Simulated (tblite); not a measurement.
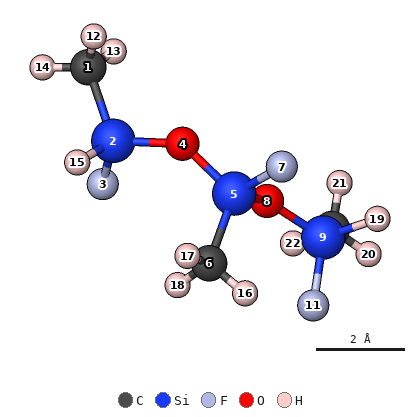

**Figure 1.** The structure as given in the input (ball-and-stick view, seen at an oblique angle; atoms are numbered from 1 in the order of the input). Bond lengths as drawn: C–H 1.08 to 1.10 Å, C–Si 1.85 Å, F–Si 1.61 to 1.62 Å, H–Si 1.48 Å and O–Si 1.65 Å.

Geometry relaxation, with input and output: C₃H₁₁F₃O₂Si₃ (part 1 of 2)

System: C₃H₁₁F₃O₂Si₃.
Method: GFN2-xTB geometry optimisation, gas phase (tblite 0.8.0).

Input:
```
{"job": {"xc": "GFN2-xTB", "basis": "xTB", "kind": "relax"}, "charge": 0, "multiplicity": 1}
C      3.770400     1.183300     0.984900
Si     2.544800    -0.192700     0.846100
F      1.608600    -0.162300     2.150100
O      1.591500    -0.107300    -0.493400
Si     0.138700    -0.703600    -1.003100
C     -0.152700    -2.472900    -0.546600
F      0.178200    -0.639500    -2.618700
O     -1.061200     0.318100    -0.515700
Si    -2.695800     0.451800    -0.715900
C     -3.443700     1.830600     0.269900
F     -3.369800    -0.921500    -0.228600
H      4.442100     1.191900     0.133400
H      3.249500     2.156800     1.025900
H      4.369700     1.098100     1.891600
H      3.254100    -1.491300     0.851000
H     -1.076000    -2.850400    -0.975400
H      0.673300    -3.104800    -0.888500
H     -0.227100    -2.594300     0.541300
H     -3.012600     0.639500    -2.148600
H     -4.518800     1.879400     0.133400
H     -3.027400     2.805200    -0.030000
H     -3.246300     1.705500     1.336000
```

The first line tells a small driver script what to run in tblite; the rest is the geometry in Å.

Machine: 1 CPU thread, shared host.

Run as:
```bash
OMP_NUM_THREADS=1 python <driver script> task.json out
```

What the program printed:
```
step      E/eV     max force
  0   -1087.11259    1.326
  1   -1087.20631    0.503
  2   -1087.22870    0.354
  3   -1087.25401    0.432
  4   -1087.27636    0.439
  5   -1087.29739    0.279
  6   -1087.31005    0.250
  7   -1087.31873    0.172
  8   -1087.32490    0.186
  9   -1087.32952    0.143
 10   -1087.33362    0.148
 11   -1087.33790    0.120
 12   -1087.34211    0.139
 13   -1087.34537    0.102
 14   -1087.34748    0.092
 15   -1087.34936    0.101
 16   -1087.35210    0.145
 17   -1087.35558    0.174
 18   -1087.35871    0.138
 19   -1087.36107    0.098
 20   -1087.36354    0.114
 21   -1087.36674    0.140
 22   -1087.37000    0.141
 23   -1087.37205    0.083
 24   -1087.37297    0.079
 25   -1087.37364    0.081
 26   -1087.37471    0.074
 27   -1087.37617    0.088
 28   -1087.37754    0.069
 29   -1087.37839    0.063
 30   -1087.37899    0.062
 31   -1087.37966    0.058
 32   -1087.38056    0.068
 33   -1087.38155    0.065
 34   -1087.38239    0.054
 35   -1087.38301    0.055
 36   -1087.38356    0.053
 37   -1087.38419    0.051
 38   -1087.38495    0.072
 39   -1087.38574    0.084
 40   -1087.38640    0.065
 41   -1087.38688    0.044
 42   -1087.38732    0.042
 43   -1087.38786    0.054
 44   -1087.38849    0.066
 45   -1087.38915    0.054
 46   -1087.38974    0.059
 47   -1087.39032    0.058
 48   -1087.39099    0.057
 49   -1087.39169    0.059
 50   -1087.39224    0.051
 51   -1087.39265    0.051
 52   -1087.39304    0.049
 53   -1087.39348    0.045
 54   -1087.39398    0.044
 55   -1087.39443    0.044
 56   -1087.39478    0.034
 57   -1087.39478    0.034
 58   -1087.39491    0.029
 59   -1087.39519    0.024
 60   -1087.39527    0.024
 61   -1087.39547    0.023
 62   -1087.39556    0.023
 63   -1087.39566    0.022
 64   -1087.39575    0.021
 65   -1087.39589    0.024
 66   -1087.39604    0.029
 67   -1087.39620    0.027
 68   -1087.39634    0.025
 69   -1087.39647    0.029
 70   -1087.39662    0.035
 71   -1087.39678    0.029
 72   -1087.39692    0.032
 73   -1087.39704    0.034
 74   -1087.39718    0.033
 75   -1087.39740    0.038
 76   -1087.39771    0.044
 77   -1087.39807    0.052
 78   -1087.39839    0.052
 79   -1087.39867    0.046
 80   -1087.39895    0.046
 81   -1087.39929    0.053
 82   -1087.39969    0.055
 83   -1087.40012    0.041
 84   -1087.40052    0.046
 85   -1087.40090    0.044
 86   -1087.40128    0.040
 87   -1087.40168    0.044
 88   -1087.40213    0.045
 89   -1087.40252    0.041
 90   -1087.40281    0.039
 91   -1087.40303    0.040
 92   -1087.40329    0.041
 93   -1087.40358    0.038
 94   -1087.40381    0.031
 95   -1087.40397    0.024
 96   -1087.40411    0.030
 97   -1087.40432    0.040
 98   -1087.40457    0.041
 99   -1087.40477    0.044
100   -1087.40490    0.022
101   -1087.40498    0.020
102   -1087.40511    0.026
103   -1087.40528    0.031
104   -1087.40552    0.034
105   -1087.40573    0.029
106   -1087.40591    0.029
107   -1087.40613    0.042
108   -1087.40640    0.045
109   -1087.40665    0.034
110   -1087.40686    0.030
111   -1087.40706    0.038
112   -1087.40730    0.043
113   -1087.40756    0.042
114   -1087.40774    0.023
115   -1087.40785    0.021
116   -1087.40797    0.025
117   -1087.40817    0.046
118   -1087.40846    0.059
119   -1087.40884    0.046
120   -1087.40911    0.024
121   -1087.40922    0.024
122   -1087.40940    0.038
123   -1087.40974    0.048
124   -1087.41024    0.052
125   -1087.41070    0.050
126   -1087.41075    0.077
127   -1087.41121    0.038
128   -1087.41143    0.036
129   -1087.41208    0.050
130   -1087.41260    0.046
131   -1087.41309    0.045
132   -1087.41354    0.029
133   -1087.41377    0.050
134   -1087.41405    0.028
135   -1087.41436    0.028
136   -1087.41489    0.033
137   -1087.41516    0.037
138   -1087.41537    0.026
139   -1087.41554    0.032
140   -1087.41570    0.027
141   -1087.41593    0.032
142   -1087.41608    0.029
143   -1087.41628    0.027
144   -1087.41650    0.032
145   -1087.41675    0.031
146   -1087.41701    0.027
147   -1087.41721    0.026
148   -1087.41736    0.024
149   -1087.41749    0.023
150   -1087.41761    0.036
151   -1087.41774    0.035
152   -1087.41792    0.035
153   -1087.41831    0.037
154   -1087.41848    0.033
155   -1087.41876    0.032
156   -1087.41900    0.033
157   -1087.41930    0.041
158   -1087.41963    0.040
159   -1087.41997    0.034
160   -1087.42017    0.063
161   -1087.42048    0.050
162   -1087.42076    0.042
163   -1087.42155    0.058
164   -1087.42187    0.059
165   -1087.42255    0.071
166   -1087.42311    0.048
167   -1087.42340    0.080
168   -1087.42397    0.047
169   -1087.42482    0.051
170   -1087.42584    0.084
171   -1087.42654    0.088
172   -1087.42724    0.077
173   -1087.42852    0.121
174   -1087.42959    0.100
175   -1087.43131    0.101
176   -1087.43242    0.132
177   -1087.43385    0.087
178   -1087.43462    0.081
179   -1087.43553    0.086
180   -1087.43631    0.068
181   -1087.43682    0.104
182   -1087.43751    0.075
183   -1087.43886    0.065
184   -1087.43958    0.061
185   -1087.44014    0.058
186   -1087.44039    0.063
187   -1087.44073    0.028
188   -1087.44093    0.023
189   -1087.44113    0.028
190   -1087.44125    0.027
191   -1087.44136    0.019
192   -1087.44146    0.022
193   -1087.44155    0.016
194   -1087.44162    0.020
195   -1087.44168    0.018
196   -1087.44175    0.021
197   -1087.44183    0.022
198   -1087.44191    0.017
199   -1087.44199    0.021
200   -1087.44209    0.025
201   -1087.44220    0.027
202   -1087.44235    0.029
203   -1087.44254    0.039
204   -1087.44276    0.035
205   -1087.44299    0.039
206   -1087.44328    0.041
207   -1087.44370    0.047
208   -1087.44432    0.077
209   -1087.44522    0.092
210   -1087.44623    0.090
211   -1087.44711    0.082
212   -1087.44804    0.072
213   -1087.44897    0.082
214   -1087.45009    0.069
215   -1087.45077    0.095
216   -1087.45150    0.068
217   -1087.45176    0.069
218   -1087.45239    0.045
219   -1087.45283    0.052
220   -1087.45353    0.063
221   -1087.45404    0.049
222   -1087.45441    0.043
223   -1087.45470    0.040
224   -1087.45494    0.040
225   -1087.45515    0.036
226   -1087.45538    0.034
227   -1087.45573    0.038
228   -1087.45626    0.061
229   -1087.45682    0.054
230   -1087.45732    0.057
231   -1087.45776    0.066
232   -1087.45838    0.079
233   -1087.45910    0.073
234   -1087.46042    0.080
235   -1087.46092    0.064
236   -1087.46171    0.066
237   -1087.46331    0.060
238   -1087.46424    0.074
239   -1087.46564    0.087
240   -1087.46586    0.149
241   -1087.46838    0.107
242   -1087.47001    0.075
243   -1087.47266    0.092
244   -1087.47427    0.078
245   -1087.47597    0.077
246   -1087.47793    0.095
247   -1087.47962    0.101
248   -1087.48035    0.131
249   -1087.48191    0.081
250   -1087.48271    0.054
251   -1087.48368    0.043
252   -1087.48392    0.028
253   -1087.48424    0.035
254   -1087.48440    0.034
255   -1087.48460    0.035
256   -1087.48481    0.032
257   -1087.48500    0.025
258   -1087.48513    0.028
259   -1087.48525    0.025
260   -1087.48535    0.021
261   -1087.48544    0.019
262   -1087.48551    0.018
263   -1087.48558    0.022
264   -1087.48564    0.021
265   -1087.48570    0.016
266   -1087.48576    0.022
267   -1087.48584    0.022
268   -1087.48590    0.019
269   -1087.48597    0.021
270   -1087.48603    0.023
271   -1087.48611    0.022
272   -1087.48619    0.023
273   -1087.48628    0.020
274   -1087.48636    0.020
275   -1087.48646    0.026
276   -1087.48657    0.029
277   -1087.48672    0.036
278   -1087.48691    0.040
279   -1087.48712    0.040
280   -1087.48735    0.036
281   -1087.48763    0.036
282   -1087.48798    0.051
283   -1087.48838    0.058
284   -1087.48873    0.048
285   -1087.48904    0.055
286   -1087.48931    0.059
287   -1087.48958    0.057
288   -1087.48991    0.060
289   -1087.49045    0.048
290   -1087.49082    0.059
291   -1087.49125    0.061
292   -1087.49173    0.076
293   -1087.49238    0.067
294   -1087.49277    0.065
295   -1087.49290    0.130
296   -1087.49348    0.059
297   -1087.49389    0.043
298   -1087.49446    0.057
299   -1087.49488    0.063
300   -1087.49526    0.047
301   -1087.49558    0.039
302   -1087.49585    0.025
303   -1087.49607    0.034
304   -1087.49625    0.034
305   -1087.49641    0.031
306   -1087.49655    0.030
307   -1087.49673    0.041
308   -1087.49693    0.041
309   -1087.49726    0.037
310   -1087.49752    0.023
311   -1087.49764    0.025
312   -1087.49773    0.023
313   -1087.49783    0.030
314   -1087.49792    0.020
315   -1087.49798    0.014
316   -1087.49802    0.014
317   -1087.49805    0.019
318   -1087.49810    0.022
319   -1087.49814    0.017
320   -1087.49818    0.013
321   -1087.49820    0.012
322   -1087.49823    0.018
323   -1087.49827    0.020
324   -1087.49831    0.014
325   -1087.49834    0.012
326   -1087.49835    0.008
327   -1087.49837    0.011
328   -1087.49838    0.012
329   -1087.49840    0.011
330   -1087.49842    0.012
331   -1087.49844    0.009
332   -1087.49846    0.010
333   -1087.49848    0.008
334   -1087.49851    0.010
335   -1087.49853    0.009
336   -1087.49855    0.012
337   -1087.49857    0.013
338   -1087.49861    0.013
339   -1087.49867    0.016
340   -1087.49874    0.015
341   -1087.49881    0.014
342   -1087.49888    0.020
343   -1087.49898    0.023
344   -1087.49911    0.030
345   -1087.49924    0.027
346   -1087.49934    0.029
347   -1087.49939    0.048
348   -1087.49948    0.022
349   -1087.49957    0.019
350   -1087.49968    0.017
351   -1087.49976    0.025
352   -1087.49986    0.028
353   -1087.50004    0.025
354   -1087.50023    0.028
355   -1087.50042    0.033
356   -1087.50049    0.056
357   -1087.50052    0.061
358   -1087.50078    0.030
359   -1087.50091    0.027
360   -1087.50133    0.066
361   -1087.50155    0.025
362   -1087.50171    0.023
363   -1087.50191    0.051
364   -1087.50208    0.031
365   -1087.50221    0.025
366   -1087.50238    0.044
367   -1087.50254    0.025
368   -1087.50263    0.020
369   -1087.50274    0.095
370   -1087.50310    0.039
371   -1087.50325    0.036
372   -1087.50358    0.052
373   -1087.50395    0.057
374   -1087.50471    0.042
375   -1087.50494    0.060
376   -1087.50537    0.053
377   -1087.50598    0.062
378   -1087.50611    0.058
379   -1087.50644    0.046
380   -1087.50653    0.045
381   -1087.50680    0.035
382   -1087.50707    0.058
383   -1087.50735    0.048
384   -1087.50778    0.033
385   -1087.50805    0.047
386   -1087.50831    0.034
387   -1087.50858    0.033
388   -1087.50900    0.034
389   -1087.50919    0.030
390   -1087.50953    0.031
391   -1087.50973    0.039
392   -1087.50994    0.038
393   -1087.51016    0.031
394   -1087.51046    0.033
395   -1087.51070    0.040
396   -1087.51093    0.024
397   -1087.51103    0.028
398   -1087.51112    0.032
399   -1087.51121    0.027
400   -1087.51139    0.020
401   -1087.51153    0.018
402   -1087.51167    0.024
403   -1087.51177    0.024
404   -1087.51187    0.021
405   -1087.51197    0.022
406   -1087.51206    0.023
407   -1087.51212    0.017
408   -1087.51217    0.013
409   -1087.51221    0.011
410   -1087.51225    0.010
411   -1087.51228    0.012
412   -1087.51231    0.010
413   -1087.51234    0.011
414   -1087.51238    0.012
415   -1087.51242    0.012
416   -1087.51244    0.012
417   -1087.51247    0.010
418   -1087.51251    0.012
419   -1087.51255    0.012
420   -1087.51260    0.013
421   -1087.51264    0.010
422   -1087.51268    0.011
423   -1087.51271    0.010
424   -1087.51274    0.010
425   -1087.51276    0.009
426   -1087.51278    0.007
427   -1087.51280    0.007
428   -1087.51281    0.007
429   -1087.51282    0.007
430   -1087.51284    0.007
431   -1087.51285    0.008
432   -1087.51287    0.009
433   -1087.51289    0.011
434   -1087.51292    0.011
435   -1087.51295    0.013
436   -1087.51298    0.017
437   -1087.51302    0.018
438   -1087.51308    0.020
439   -1087.51313    0.019
440   -1087.51317    0.014
441   -1087.51321    0.016
442   -1087.51325    0.017
443   -1087.51330    0.021
444   -1087.51336    0.023
445   -1087.51342    0.018
446   -1087.51346    0.019
447   -1087.51352    0.018
448   -1087.51359    0.020
449   -1087.51365    0.020
450   -1087.51369    0.012
451   -1087.51371    0.014
452   -1087.51373    0.010
453   -1087.51375    0.010
454   -1087.51377    0.012
455   -1087.51379    0.010
456   -1087.51382    0.012
457   -1087.51384    0.009
458   -1087.51385    0.006
459   -1087.51386    0.006
460   -1087.51387    0.005
461   -1087.51388    0.006
462   -1087.51388    0.005
463   -1087.51389    0.005
464   -1087.51390    0.004
465   -1087.51390    0.004
466   -1087.51391    0.004
```

Trajectory as extended XYZ (Å, eV, eV/Å), 10 of the 12 frames kept, from step=0 to step=466:
```
22
Properties=species:S:1:pos:R:3:forces:R:3 step=0 energy=-1087.11259
C     3.7704    1.1833    0.9849    0.0780   1.1370   0.0100
Si    2.5448   -0.1927    0.8461   -0.3040  -1.0460  -0.6260
F     1.6086   -0.1623    2.1501   -0.1470  -0.0710   0.0230
O     1.5915   -0.1073   -0.4934   -0.5780  -0.3030   0.4090
Si    0.1387   -0.7036   -1.0031    0.1270   1.3150   0.1170
C    -0.1527   -2.4729   -0.5466    0.1150  -0.7340   0.5660
F     0.1782   -0.6395   -2.6187    0.1180   0.2170   0.3160
O    -1.0612    0.3181   -0.5157   -0.1490  -0.5450  -0.3810
Si   -2.6958    0.4518   -0.7159    0.8020  -0.1000  -0.9690
C    -3.4437    1.8306    0.2699    0.2370   0.8990   0.5520
F    -3.3698   -0.9215   -0.2286    0.0790  -0.1940  -0.0280
H     4.4421    1.1919    0.1334    0.0440   0.1250   0.0370
H     3.2495    2.1568    1.0259    0.3690  -0.3330  -0.0550
H     4.3697    1.0981    1.8916   -0.1170  -0.0380  -0.1600
H     3.2541   -1.4913    0.8510   -0.4110   0.2200  -0.0070
H    -1.0760   -2.8504   -0.9754    0.0400  -0.0090  -0.0200
H     0.6733   -3.1048   -0.8885   -0.2520   0.1070   0.0740
H    -0.2271   -2.5943    0.5413    0.0270  -0.0120  -0.3160
H    -3.0126    0.6395   -2.1486    0.1720  -0.2970   0.3730
H    -4.5188    1.8794    0.1334    0.0340  -0.0580  -0.0190
H    -3.0274    2.8052   -0.0300   -0.2080  -0.3870   0.1820
H    -3.2463    1.7055    1.3360   -0.0760   0.1060  -0.0770
```

Time and hardware: the GFN2-xTB geometry optimisation behind this (22 atoms in its input) took 5.8 s on one thread of Arm Neoverse V1. The machine was shared, so the time is rough.
